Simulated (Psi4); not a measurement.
# HF/STO-3G run of CBr2Cl2 (dibromodichloromethane)

Aim: the energy change on altering one bond length of CBr2Cl2 (dibromodichloromethane) at HF/STO-3G, from 2 runs. 

Program for the calculation: Psi4 1.11.

5 further runs of the same task are left out: 4 that didn't finish, 1 set aside as unsound or not needed.

## Step 1: The system as given

CBr2Cl2: 5 atoms, total charge 0, spin state singlet. SMILES: `ClC(Cl)(Br)Br`. The coordinates come from a PBE0-D4/def2-TZVP relaxation.

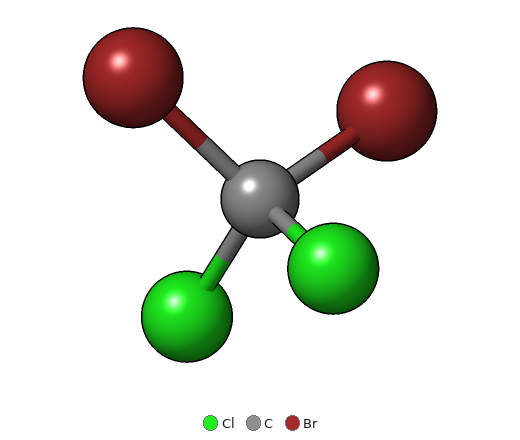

The structure, seen from a chosen angle (chlorine green, carbon grey, bromine red).

## Step 2: Energy and gradient at HF/STO-3G

Contents of job.py:

```python
import psi4

psi4.set_memory('1600 MB')
psi4.set_num_threads(1)
psi4.set_output_file('psi4.out', False)

mol = psi4.geometry("""
0 1
Cl     1.08829328    -1.76103578     2.66772637
C     -0.01814137    -0.02796795     0.06481761
Cl    -2.71534747     1.70094248     0.92388710
Br    -0.85963641    -2.32738670    -2.66451384
Br     2.59912931     2.27617512    -1.06996293
units au
symmetry c1
""")

psi4.set_options({
    'puream': True,
    'e_convergence': 1e-09,
    'd_convergence': 1e-08,
    'scf_type': 'pk',
})

e = psi4.gradient('scf/STO-3G', molecule=mol)
print('gradient / Eh bohr^-1')
print(e.np.round(6))
```

The run is started by

```console
$ python job.py
```

psi4.out:

```text
[...]
  Running in c1 symmetry.
[...]
  Nuclear repulsion =  851.445547258952274
[...]
  Multiplicity = 1
[...]
  Nalpha       = 55
  Nbeta        = 55
[...]
    Number of basis functions: 59
[...]
   @RHF iter   1: -6035.37653493888592   -2.97701e+00   1.33212e-02 DIIS/ADIIS
[...]
   @RHF iter  10: -6035.86394707958425   -7.27596e-12   1.78844e-09 DIIS
[...]
    Orbital Energies [Eh]
    ---------------------
    Doubly Occupied:
       1A   -484.539008     2A   -484.538983     3A   -103.762026
       4A   -103.762008     5A    -63.264345     6A    -63.264243
       7A    -57.814686     8A    -57.814662     9A    -57.812005
      10A    -57.812003    11A    -57.811981    12A    -57.811979
      13A    -11.250495    14A    -10.442159    15A    -10.441902
      16A     -9.208224    17A     -9.208112    18A     -7.886505
      19A     -7.886394    20A     -7.880354    21A     -7.880172
      22A     -7.880140    23A     -7.879957    24A     -6.960669
      25A     -6.960500    26A     -6.946339    27A     -6.946164
      28A     -6.946120    29A     -6.945954    30A     -2.318273
      31A     -2.317819    32A     -2.312864    33A     -2.312782
      34A     -2.312713    35A     -2.312663    36A     -2.298186
[...]
  @RHF Final Energy: -6035.86394707958425
   => Energetics <=
    Nuclear Repulsion Energy =            851.4455472589522742
    One-Electron Energy =              -10129.9072159074166848
    Two-Electron Energy =                3242.5977215688794786
    Total Energy =                      -6035.8639470795842499
[...]
 Multipole Moments:
 ------------------------------------------------------------------------------------
     Multipole            Electronic (a.u.)      Nuclear  (a.u.)        Total (a.u.)
 ------------------------------------------------------------------------------------
 L = 1.  Multiply by 2.5417464519 to convert [e a0] to [Debye]
 Dipole X            :          3.8250219           -3.6629118            0.1621101
 Dipole Y            :          0.0100708           -0.0096734            0.0003975
 Dipole Z            :         -8.3239760            7.9709653           -0.3530107
 Magnitude           :                                                    0.3884538
[...]
  -Total Gradient:
     Atom            X                  Y                   Z
    ------   -----------------  -----------------  -----------------
       1       -0.015458115633     0.026062762782    -0.041740992416
       2       -0.026064295075    -0.000083688109     0.056588742671
       3        0.041794647645    -0.026028100407    -0.015525374463
       4        0.002114608190     0.003030284908     0.001404969453
       5       -0.002386845082    -0.002981259447    -0.000727344918
[...]
```

On the terminal:

```text
gradient / Eh bohr^-1
[[-1.5458e-02  2.6063e-02 -4.1741e-02]
 [-2.6064e-02 -8.4000e-05  5.6589e-02]
 [ 4.1795e-02 -2.6028e-02 -1.5525e-02]
 [ 2.1150e-03  3.0300e-03  1.4050e-03]
 [-2.3870e-03 -2.9810e-03 -7.2700e-04]]
```

Wall time 3 s (1 thread of AMD EPYC 9R14 (Zen 4), shared host); peak memory 0.21 GiB.

## Step 3: The distorted shape: the energy at HF/STO-3G

Contents of cbr2cl2.xyz:

```xyz
5
CBr2Cl2
Cl     0.160430    -1.297663     1.591837
C     -0.425070    -0.380563     0.214437
Cl    -1.852370     0.534337     0.669037
Br    -0.870370    -1.597363    -1.229863
Br     1.375400     1.204500    -0.566200
```

Contents of run_ase.py:

```python
import numpy as np
from ase.calculators.psi4 import Psi4
from ase.io import read

mol = read('cbr2cl2.xyz')
calc = Psi4(atoms=mol, method='scf', basis='STO-3G', memory='1600MB', num_threads=1, charge=0, multiplicity=1, label='psi4-calc')
calc.psi4.set_options({'puream': True, 'e_convergence': 1e-09, 'd_convergence': 1e-08, 'scf_type': 'pk'})
mol.calc = calc

print(f'energy: {mol.get_potential_energy():.6f} eV')
```

The run is started by

```console
$ python run_ase.py
```

psi4-calc.dat:

```text
[...]
  Running in c1 symmetry.
[...]
  Nuclear repulsion =  781.022536781594681
[...]
  Multiplicity = 1
[...]
  Nalpha       = 55
  Nbeta        = 55
[...]
    Number of basis functions: 59
[...]
   @RHF iter   1: -6035.16848919233053   -3.06452e+00   1.34835e-02 ADIIS/DIIS
[...]
   @RHF iter  11: -6035.78234787440124   -2.36469e-11   6.14289e-09 DIIS
[...]
    Orbital Energies [Eh]
    ---------------------
    Doubly Occupied:
       1A   -484.551620     2A   -484.481221     3A   -103.776227
       4A   -103.776207     5A    -63.276518     6A    -63.208204
       7A    -57.826890     8A    -57.824308     9A    -57.824228
      10A    -57.758621    11A    -57.755938    12A    -57.755936
      13A    -11.244284    14A    -10.454938    15A    -10.454681
      16A     -9.219532    17A     -9.155951    18A     -7.899250
      19A     -7.899139    20A     -7.893180    21A     -7.893048
      22A     -7.893031    23A     -7.892752    24A     -6.971730
      25A     -6.957752    26A     -6.957378    27A     -6.907561
      28A     -6.894552    29A     -6.894536    30A     -2.329308
      31A     -2.324328    32A     -2.323930    33A     -2.309853
      34A     -2.309849    35A     -2.264655    36A     -2.260112
[...]
  @RHF Final Energy: -6035.78234787440124
   => Energetics <=
    Nuclear Repulsion Energy =            781.0225367815946811
    One-Electron Energy =               -9990.2703186004437157
    Two-Electron Energy =                3173.4654339444477955
    Total Energy =                      -6035.7823478744012391
[...]
 Multipole Moments:
 ------------------------------------------------------------------------------------
     Multipole            Electronic (a.u.)      Nuclear  (a.u.)        Total (a.u.)
 ------------------------------------------------------------------------------------
 L = 1.  Multiply by 2.5417464519 to convert [e a0] to [Debye]
 Dipole X            :          4.5251090           -4.6089400           -0.0838309
 Dipole Y            :          0.6196609           -0.8425183           -0.2228574
 Dipole Z            :         -8.6409291            8.3811385           -0.2597905
 Magnitude           :                                                    0.3523978
[...]
```

On the terminal:

```text
energy: -164242.003427 eV
```

Run time: 1.7 s. Hardware: 1 thread of AMD EPYC 9R14 (Zen 4), shared host; peak memory 0.25 GiB.

## Step 4: Summary of results

Level: HF/STO-3G.

| quantity | value |
| --- | --- |
| first shape: total energy | -6035.86395 Eh |
| first shape: dipole moment | 0.99 D |
| first shape: HOMO energy | -9.42 eV |
| first shape: LUMO energy | 5.91 eV |
| first shape: HOMO–LUMO gap | 15.33 eV |
| first shape: largest force on an atom | 3.204 eV/Å |
| distorted shape: total energy | -6035.78235 Eh |
| distorted shape: dipole moment | 0.90 D |
| distorted shape: HOMO energy | -8.73 eV |
| distorted shape: LUMO energy | 1.66 eV |
| distorted shape: HOMO–LUMO gap | 10.39 eV |
| energy change with the C2–Br5 bond stretched from 1.940 to 2.523 Å | 2.220 eV |

With the C2–Br5 bond stretched from 1.940 to 2.523 Å the energy rises by 2.22 eV (51 kcal/mol). The first shape isn't relaxed at this level, so the change isn't measured from a minimum. The minimal basis adds a large error of its own. The largest force (first shape) is 3.20 eV/Å: the shape isn't a stationary point for this species at this level.
